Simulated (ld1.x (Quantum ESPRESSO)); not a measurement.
# Sc: generating and testing a PAW potential

Aim: build the potential from the settings below, then test how well it stands in for the atom: other configurations, scattering, ghost states and the plane-wave cutoff that it needs.

The numbers are computed with ld1.x (Quantum ESPRESSO) 7.5 (LDA (PW92), scalar-relativistic, spin-unpolarised reference atom).

## 1. The atom and the settings

Typed settings, in words:

```
element                 : scandium (Sc, Z = 21)
type                    : PAW
frozen core             : [Ne]
valence charge          : 11
reference configuration : 3s2 3p6 3d1 4s2 4p0
partial waves           : 3s (bound): rcut 1.40, rcutus 1.55 bohr; 4s (bound): rcut 1.40, rcutus 1.55 bohr; 3p (bound): rcut 1.60, rcutus 1.70 bohr; 4p (bound, empty): rcut 1.60, rcutus 1.70 bohr; 3d (bound): rcut 2.20, rcutus 3.05 bohr; 3d channel at 1.3 Ry: rcut 2.20, rcutus 3.05 bohr
local potential         : all-electron potential smoothed inside 1.25 bohr (lloc = -1)
core correction         : Bessel-smoothed model core, default radius (core density twice the valence density)
augmentation charge     : BESSEL, radius 1.30 bohr
```

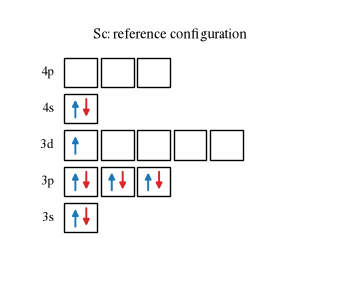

The outer shells as boxes. The arrows follow Hund's rule for the drawing; the calculation itself is spin-unpolarised.

The nodes and maxima of the atom's own shells, from an earlier all-electron run, set the scale for the radii.

All-electron outer shells of the reference configuration (LDA (PW92), scalar-relativistic, ld1.x):

| shell | level (eV) | outermost node (bohr) | outermost maximum (bohr) |
| --- | --- | --- | --- |
| 2s | -472.95 | 0.10 | 0.28 |
| 2p | -388.02 | – | 0.23 |
| 3s | -54.71 | 0.42 | 0.92 |
| 3p | -33.57 | 0.39 | 0.97 |
| 4s | -4.29 | 1.33 | 3.06 |
| 3d | -3.43 | – | 1.10 |
| 4p | -1.52 | 1.49 | 4.03 |

## 2. The generation run

Input file Sc.in:

```
 &input
   title='Sc', zed=21., rel=1, dft='PW', iswitch=3,
   config='[Ar] 3d1 4s2 4p0',
   nld=3, rlderiv=3.30, eminld=-6.0, emaxld=5.0, deld=0.02
 /
 &inputp
   pseudotype=3, lpaw=.true., tm=.true., lloc=-1, rcloc=1.25,
   nlcc=.true., new_core_ps=.true.,
   which_augfun='BESSEL', rmatch_augfun=1.30,
   file_pseudopw='Sc.UPF', file_wfcaegen='ae.wfc', file_wfcncgen='nc.wfc', file_beta='beta', file_chi='chi', file_wfcusgen='us.wfc'
 /
6
3S  1  0   2.00   0.00  1.40  1.55  0.0
4S  2  0   2.00   0.00  1.40  1.55  0.0
3P  2  1   6.00   0.00  1.60  1.70  0.0
4P  3  1   0.00   0.00  1.60  1.70  0.0
3D  3  2   1.00   0.00  2.20  3.05  0.0
3D  3  2   0.00   1.30  2.20  3.05  0.0
 &test
   configts(1)='3s2 3p6 3d1 4s2 4p0'
 /
```

Run with:

```bash
$ ld1.x < Sc.in > Sc.out
```

What the program wrote to Sc.out (without the banner and most projector matrices):

```text
     Program LD1 v.7.5
     --------------------------- All-electron run ----------------------------

     Sc
     scalar relativistic calculation

     atomic number is 21.00
     dft =PW   lsd =0 sic =0 latt =0  beta=0.20 tr2=1.0E-14
     Exchange-correlation= PW
                           (   1   4   0   0   0   0   0)
     mesh =1173 r(mesh) = 100.03074 a.u. xmin = -7.00 dx = 0.01250
     1 Ry =  13.60569312 eV, c = 137.03599908

     n l     nl                  e(Ry)          e(Ha)          e(eV)
     1 0     1S 1( 2.00)      -322.3023      -161.1512     -4385.1463
     2 0     2S 1( 2.00)       -34.7614       -17.3807      -472.9532
     2 1     2P 1( 6.00)       -28.5192       -14.2596      -388.0240
     3 0     3S 1( 2.00)        -4.0214        -2.0107       -54.7137
     3 1     3P 1( 6.00)        -2.4671        -1.2336       -33.5672
     3 2     3D 1( 1.00)        -0.2518        -0.1259        -3.4262
     4 0     4S 1( 2.00)        -0.3155        -0.1577        -4.2925
     4 1     4P 1( 0.00)        -0.1117        -0.0559        -1.5203

     final scf error:  7.1E-15 reached in  33 iterations

     Etot =   -1524.639447 Ry,    -762.319723 Ha,  -20743.776439 eV

     Ekin =    1535.300184 Ry,     767.650092 Ha,   20888.823159 eV
     Encl =   -3625.382173 Ry,   -1812.691087 Ha,  -49325.837303 eV
     Eh   =     639.630162 Ry,     319.815081 Ha,    8702.611703 eV
     Exc  =     -74.187620 Ry,     -37.093810 Ha,   -1009.373997 eV

     normalization and overlap integrals

     s(1S/1S) =  1.000000  <r> =   0.0732  <r2> =    0.0072  r(max) =   0.0476
     s(2S/2S) =  1.000000  <r> =   0.3446  <r2> =    0.1405  r(max) =   0.2845
     s(2P/2P) =  1.000000  <r> =   0.3082  <r2> =    0.1174  r(max) =   0.2329
     s(3S/3S) =  1.000000  <r> =   1.0770  <r2> =    1.3404  r(max) =   0.9213
     s(3P/3P) =  1.000000  <r> =   1.1706  <r2> =    1.6191  r(max) =   0.9685
     s(3D/3D) =  1.000000  <r> =   1.8552  <r2> =    4.7245  r(max) =   1.0974
     s(4S/4S) =  1.000000  <r> =   3.6861  <r2> =   15.6489  r(max) =   3.0587
     s(4P/4P) =  1.000000  <r> =   4.9955  <r2> =   29.1847  r(max) =   4.0268

     ------------------------ End of All-electron run ------------------------

     --------------------- Generating PAW atomic setup --------------------

      Generating local potential from pseudized AE potential:
      Matching radius rcloc =   1.2500

      Local pseudo, rcloc= 1.259 Estimated cut-off energy=    15.43 Ry

      Computing core charge for nlcc:

       r > 0.56 : true rho core
      Core charge pseudized with two Bessel functions
      Integrated core pseudo-charge :   6.11
      Wfc-us  3S rcutus= 1.538  Estimated cut-off energy=    22.02 Ry
      Wfc-us  4S rcutus= 1.538  Estimated cut-off energy=    42.29 Ry
      Wfc-us  3P rcutus= 1.700  Estimated cut-off energy=    28.55 Ry
      Wfc-us  4P rcutus= 1.700  Estimated cut-off energy=    50.57 Ry
      Wfc-us  3D rcutus= 3.021  Estimated cut-off energy=    12.79 Ry
      Wfc-us  3D rcutus= 3.021  Estimated cut-off energy=    12.04 Ry

     Required augmentation: BESSEL   radius:    1.300000
     Suggested rho cutoff for augmentation:  58.09 Ry

     Estimated PAW energy = -153.068781 Ryd

     The PAW screened D coefficients
     7.73536     2.51618     0.00000     0.00000     0.00000     0.00000
     2.51618     0.79824     0.00000     0.00000     0.00000     0.00000
     0.00000     0.00000     0.19506     0.25927     0.00000     0.00000
     0.00000     0.00000     0.25927     0.06616     0.00000     0.00000
     0.00000     0.00000     0.00000     0.00000    -0.34994     0.06182
     0.00000     0.00000     0.00000     0.00000     0.06182     0.22989

     The PAW descreened D coefficients (US)
     2.19608     0.52107     0.00000     0.00000     0.00000     0.00000
     0.52107     0.08805     0.00000     0.00000     0.00000     0.00000
     0.00000     0.00000     2.01686     0.09470     0.00000     0.00000
     0.00000     0.00000     0.09470    -0.11107     0.00000     0.00000
     0.00000     0.00000     0.00000     0.00000     8.36688     4.09539
     0.00000     0.00000     0.00000     0.00000     4.09539     1.45223

     ------------------- End of pseudopotential generation -------------------

     [... the all-electron block is printed once more ...]


     Computing logarithmic derivative in   3.31762
     Computing logarithmic derivative in   3.31762
     Computing the partial wave expansion
     R is outside the sphere for l=    0 j= 0.00
     R is outside the sphere for l=    0 j= 0.00
     R is outside the sphere for l=    1 j= 0.00
     R is outside the sphere for l=    1 j= 0.00
     R is outside the sphere for l=    2 j= 0.00
     R is outside the sphere for l=    2 j= 0.00

     ---------------------- Testing the pseudopotential ----------------------

     Sc
     scalar relativistic calculation

     atomic number is 21.00   valence charge is 11.00
     dft = SLA  PW   NOGX NOGC   lsd =0 sic =0 latt =0  beta=0.20 tr2=1.0E-14
     mesh =1173 r(mesh) = 100.03074 xmin = -7.00 dx = 0.01250

     n l     nl             e AE (Ry)        e PS (Ry)    De AE-PS (Ry)
     1 0     3S   1( 2.00)       -4.02138       -4.02136       -0.00002
     2 1     3P   1( 6.00)       -2.46714       -2.46713       -0.00001
     3 2     3D   1( 1.00)       -0.25182       -0.25176       -0.00006
     2 0     4S   1( 2.00)       -0.31549       -0.31549       -0.00000
     3 1     4P   1( 0.00)       -0.11174       -0.11174       -0.00000

     eps = 9.6E-16  iter =  6

     Etot =   -1524.639447 Ry,    -762.319723 Ha,  -20743.776439 eV
     Etotps =  -153.068778 Ry,     -76.534389 Ha,   -2082.606820 eV

     Ekin =     112.365742 Ry,      56.182871 Ha,    1528.813810 eV
     Encl =    -264.452386 Ry,    -132.226193 Ha,   -3598.058016 eV
     Ehrt =      73.205575 Ry,      36.602787 Ha,     996.012582 eV
     Ecxc =     -74.187709 Ry,     -37.093854 Ha,   -1009.375197 eV
     (Ecc =     -20.872492 Ry,     -10.436246 Ha,    -283.984725 eV)

     ---------------------- End of pseudopotential test ----------------------
```

Run time: 5.1 s. Hardware: 1 thread, shared host. (Generation and the later configuration tests together.)

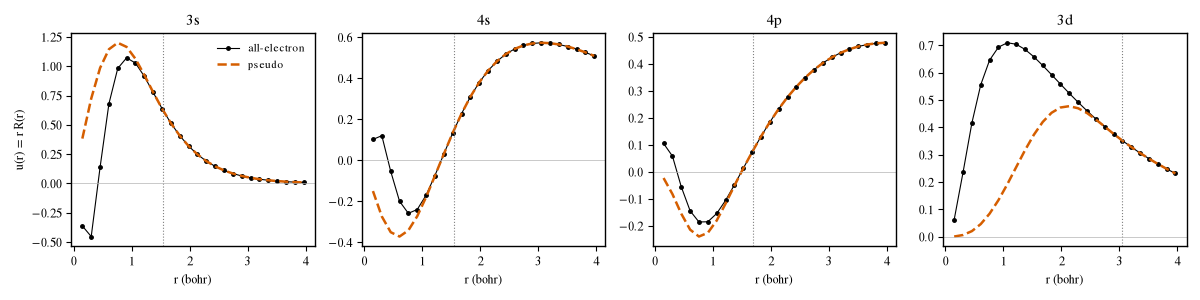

Bound waves of the atom and their pseudo partners (3s, 4s, 4p, 3d), with the matching radii dotted. The curves join 26 sampled radii, too few to resolve the innermost nodes.

(Continued in part 2 of 2.)
